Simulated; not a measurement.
# Electron bands of arsenene bilayer in an electric field

Arsenene bilayer; a = 3.569 Å in the plane. Calculated with the PBE functional (a plane-wave cutoff of 420 eV and 18 × 18 × 1 k-points). The field stands at right angles to the layer. Each panel has its zero at its own valence-band top.

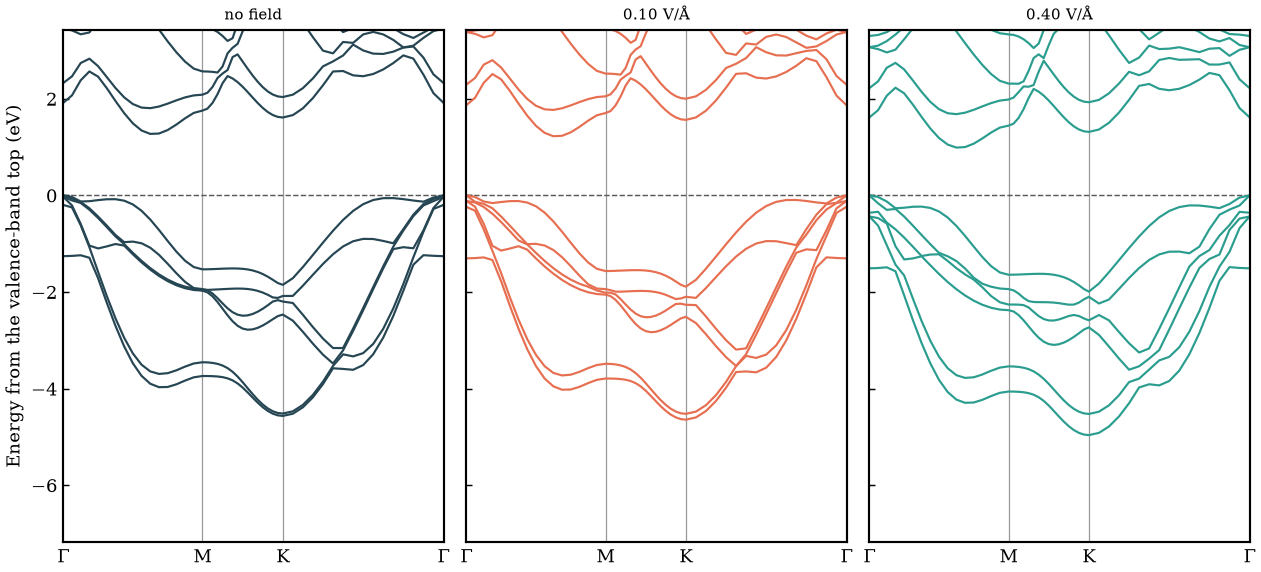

| field | gap on the path (eV) | smallest vertical gap (eV) | valence top | conduction bottom |
| --- | --- | --- | --- | --- |
| no field | 1.27 | 1.66 | Γ | between M and Γ (about 37 % of the way from M) |
| 0.10 V/Å | 1.23 | 1.65 | Γ | between M and Γ (about 37 % of the way from M) |
| 0.40 V/Å | 0.99 | 1.51 | Γ | between M and Γ (about 37 % of the way from M) |

The gap on this path is largest with no field, 1.27 eV, and smallest with 0.40 V/Å, 0.99 eV. PBE as a rule gives too small a gap, so the measured one is probably larger. The run leaves out spin–orbit coupling, which splits some of these bands by up to a few tenths of an eV.

Wall times of the underlying runs (PBE-D3(BJ), As, 4 atoms, k-mesh 18×18×1, cutoff 420 eV), all on 4 threads of Intel Xeon at 2.70GHz, shared host:

| run | runs | wall time |
| --- | --- | --- |
| SCF, bands and DOS | 1 | 15 s |
| SCF and bands | 2 | 16 to 22 s each |
